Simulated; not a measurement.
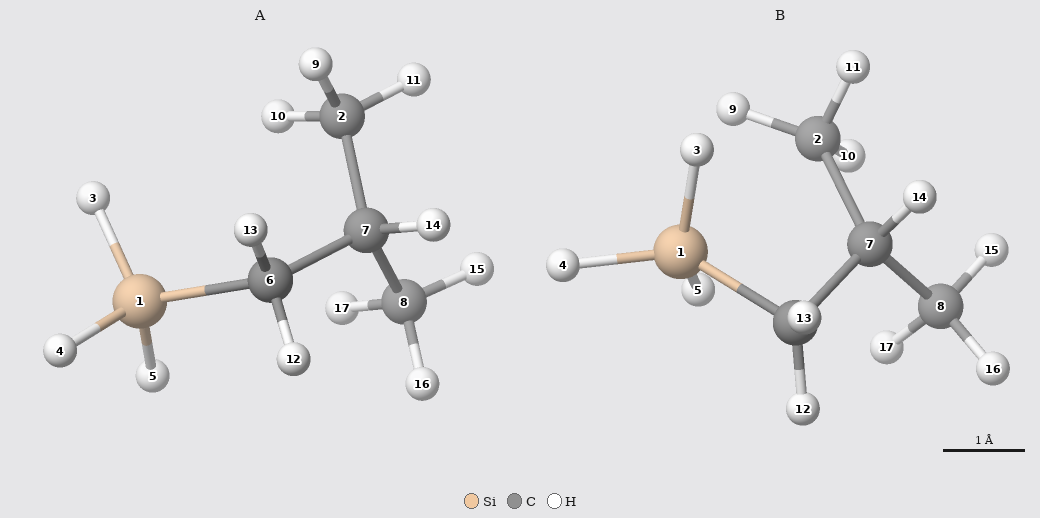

Two geometries of C₄H₁₂Si (started from a transition state, displaced along its imaginary mode), drawn at one scale. One is the start of a relaxation, the other its converged end. A ball-and-stick model, seen at a tilt.

All numbers below come from RKS PBE0-D4/def2-TZVP. Set-up: force threshold 0.005 eV/Å; at most 200 steps.

**Which of the two is the end point?**

Structure A is the relaxed one. The energy falls by 2.640 eV in 26 geometry steps. The largest force component goes from 1.4 to 0.0031 eV/Å. The largest moves after the best rigid fit, 2.04 Å, are those of H3 and H9. By element the largest moves are H 2.04 Å, C 0.76 Å, Si 0.74 Å. Some distances before and after: Si1–C2 2.451 → 3.403 Å, Si1–C7 2.347 → 2.941 Å, C2–C7 1.742 → 1.522 Å, Si1–C6 1.807 → 1.883 Å. Bond angles that change, for instance: Si1–C6–C7 87.9° → 118.5°, H3–Si1–H5 137.7° → 107.9°, H4–Si1–C6 133.9° → 108.3°. Among other motions, groups turn about C6–C7 by about 60°, C2–C7 by about 55°. Cost: 73 s on 8 threads of Arm Neoverse V1 (shared host).
